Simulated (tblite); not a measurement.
**Geometry relaxation of BH$_{4}$ (charge −1)**

System: BH$_{4}$ (borohydride), charge −1.
Method: GFN2-xTB geometry optimisation, gas phase (tblite 0.8.0).

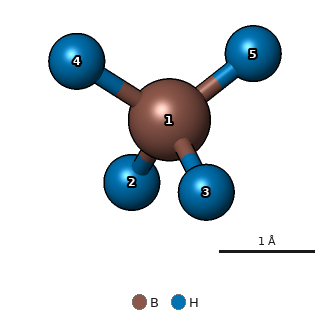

**Figure 1.** The starting structure (ball-and-stick view, seen at a tilt; atoms are numbered from 1 in the order of the input). Bond lengths as drawn: B–H 1.15 to 1.22 Å.

### Input
```
{"job": {"kind": "relax", "xc": "GFN2-xTB", "basis": "xTB"}, "charge": -1, "multiplicity": 1}
B      0.028400    -0.000300    -0.027400
H     -0.790600    -0.777300    -0.445600
H      0.186800    -0.237400     1.142500
H     -0.469800     1.103300    -0.173700
H      1.062400    -0.082700    -0.530100
```

The first line tells a small driver script what to run in tblite; the rest is the geometry in Å.

Launch command:
```bash
OMP_NUM_THREADS=1 python <driver script> task.json out
```

### Log
```
step      E/eV     max force
  0     -93.76350    1.543
  1     -93.81630    0.711
  2     -93.84407    0.311
  3     -93.85076    0.210
  4     -93.85356    0.208
  5     -93.85588    0.145
  6     -93.85723    0.102
  7     -93.85791    0.094
  8     -93.85823    0.056
  9     -93.85830    0.016
 10     -93.85831    0.008
```

### Trajectory as extended XYZ (Å, eV, eV/Å), 11 frames, from step=0 to step=10
```
5
Properties=species:S:1:pos:R:3:forces:R:3 step=0 energy=-93.76350
B     0.0284   -0.0003   -0.0274   -1.1120   0.2230   0.6050
H    -0.7906   -0.7773   -0.4456   -0.1410  -0.5360  -0.3610
H     0.1868   -0.2374    1.1425   -0.0540   0.0370   0.6610
H    -0.4698    1.1033   -0.1737    0.1060   0.3840   0.0570
H     1.0624   -0.0827   -0.5301    1.2010  -0.1090  -0.9630
5
Properties=species:S:1:pos:R:3:forces:R:3 step=1 energy=-93.81630
B     0.0125    0.0029   -0.0188   -0.3130   0.0740   0.2390
H    -0.7926   -0.7849   -0.4508   -0.1160  -0.4330  -0.2860
H     0.1860   -0.2369    1.1520   -0.0830   0.0520   0.5300
H    -0.4682    1.1088   -0.1729    0.0620   0.3520   0.0650
H     1.0796   -0.0842   -0.5439    0.4500  -0.0460  -0.5480
5
Properties=species:S:1:pos:R:3:forces:R:3 step=2 energy=-93.84407
B     0.0016    0.0054   -0.0110    0.0980  -0.0570   0.0130
H    -0.7961   -0.7979   -0.4594   -0.0050  -0.2270  -0.1510
H     0.1836   -0.2354    1.1679   -0.1040   0.0740   0.2840
H    -0.4663    1.1193   -0.1710    0.0550   0.2110   0.0750
H     1.0945   -0.0857   -0.5610   -0.0440  -0.0020  -0.2210
5
Properties=species:S:1:pos:R:3:forces:R:3 step=3 energy=-93.85076
B    -0.0008    0.0052   -0.0078    0.1610  -0.0750  -0.0490
H    -0.7972   -0.8067   -0.4652    0.0660  -0.0990  -0.0670
H     0.1808   -0.2334    1.1787   -0.1020   0.0780   0.1230
H    -0.4645    1.1269   -0.1689    0.0670   0.0860   0.0770
H     1.0991   -0.0863   -0.5712   -0.1920   0.0100  -0.0850
5
Properties=species:S:1:pos:R:3:forces:R:3 step=4 energy=-93.85356
B     0.0002    0.0039   -0.0070    0.1190  -0.0520  -0.0480
H    -0.7964   -0.8123   -0.4689    0.0980  -0.0280  -0.0200
H     0.1777   -0.2311    1.1857   -0.0870   0.0710   0.0250
H    -0.4624    1.1316   -0.1665    0.0760   0.0000   0.0710
H     1.0982   -0.0864   -0.5776   -0.2060   0.0090  -0.0280
5
Properties=species:S:1:pos:R:3:forces:R:3 step=5 energy=-93.85588
B     0.0031    0.0019   -0.0072    0.0220  -0.0090  -0.0140
H    -0.7936   -0.8171   -0.4722    0.1060   0.0200   0.0130
H     0.1735   -0.2278    1.1914   -0.0590   0.0530  -0.0500
H    -0.4591    1.1350   -0.1632    0.0750  -0.0650   0.0550
H     1.0934   -0.0863   -0.5832   -0.1450   0.0010  -0.0040
5
Properties=species:S:1:pos:R:3:forces:R:3 step=6 energy=-93.85723
B     0.0055    0.0004   -0.0078   -0.0620   0.0230   0.0250
H    -0.7897   -0.8193   -0.4737    0.0840   0.0290   0.0210
H     0.1698   -0.2248    1.1935   -0.0310   0.0310  -0.0700
H    -0.4556    1.1356   -0.1601    0.0590  -0.0760   0.0350
H     1.0872   -0.0862   -0.5863   -0.0510  -0.0070  -0.0110
5
Properties=species:S:1:pos:R:3:forces:R:3 step=7 energy=-93.85791
B     0.0060    0.0000   -0.0078   -0.0810   0.0290   0.0380
H    -0.7862   -0.8197   -0.4739    0.0480   0.0150   0.0140
H     0.1674   -0.2227    1.1930   -0.0130   0.0140  -0.0500
H    -0.4529    1.1344   -0.1580    0.0340  -0.0480   0.0190
H     1.0828   -0.0863   -0.5876    0.0120  -0.0100  -0.0200
5
Properties=species:S:1:pos:R:3:forces:R:3 step=8 energy=-93.85823
B     0.0049    0.0003   -0.0072   -0.0480   0.0170   0.0230
H    -0.7836   -0.8195   -0.4737    0.0140  -0.0010   0.0050
H     0.1661   -0.2216    1.1917   -0.0030   0.0030  -0.0190
H    -0.4510    1.1329   -0.1567    0.0090  -0.0100   0.0080
H     1.0808   -0.0865   -0.5885    0.0290  -0.0090  -0.0170
5
Properties=species:S:1:pos:R:3:forces:R:3 step=9 energy=-93.85830
B     0.0038    0.0007   -0.0067   -0.0120   0.0050   0.0040
H    -0.7828   -0.8195   -0.4736    0.0020  -0.0050   0.0020
H     0.1658   -0.2212    1.1911   -0.0020   0.0000  -0.0040
H    -0.4504    1.1324   -0.1562   -0.0020   0.0060   0.0050
H     1.0809   -0.0867   -0.5890    0.0140  -0.0060  -0.0060
5
Properties=species:S:1:pos:R:3:forces:R:3 step=10 energy=-93.85831
B     0.0034    0.0009   -0.0065    0.0010   0.0010  -0.0030
H    -0.7828   -0.8197   -0.4736    0.0010  -0.0040   0.0030
H     0.1657   -0.2212    1.1911   -0.0020   0.0000  -0.0030
H    -0.4504    1.1325   -0.1561   -0.0030   0.0060   0.0040
H     1.0813   -0.0868   -0.5892    0.0040  -0.0040  -0.0010
```

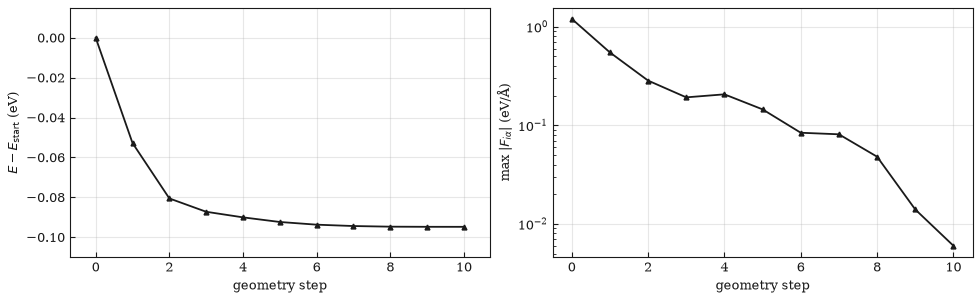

**Figure 2.** Progress of the relaxation, step by step (steps are counted from 0).

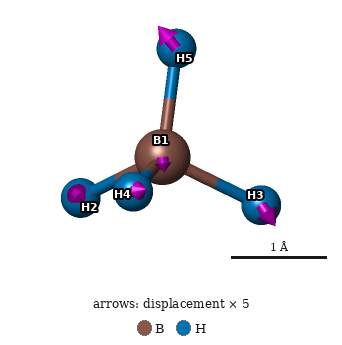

**Figure 3.** The starting structure with the displacements as pink arrows, magnified 5 times (ball-and-stick view, seen at a tilt). The two geometries are laid on each other by the best rigid fit. H5 moves most after the best rigid fit: 0.062 Å. By element the largest moves are H 0.062 Å, B 0.033 Å. Among the contacts that change: B1–H5 1.153 → 1.228 Å, B1–H2 1.204 → 1.229 Å, B1–H4 1.220 → 1.228 Å. Among the angles that change: H2–B1–H5 114.4° → 109.5°, H2–B1–H4 105.3° → 109.4°, H4–B1–H5 112.3° → 109.4°. After 10 geometry steps the energy has fallen by 0.095 eV. The largest force component goes from 1.2 to 0.006 eV/Å. (Atoms are counted from 1 in the order of the input.)

### Key numbers

| quantity | value |
| --- | --- |
| outcome | converged |
| total energy | −93.8583 eV |
| hardware | 1 CPU thread, shared host |
| peak memory | 0.19 GiB |

Cost: the GFN2-xTB geometry optimisation behind this (5 atoms in its input) took 0.03 s of wall time on one thread of Arm Neoverse N1. The machine was shared with other jobs.
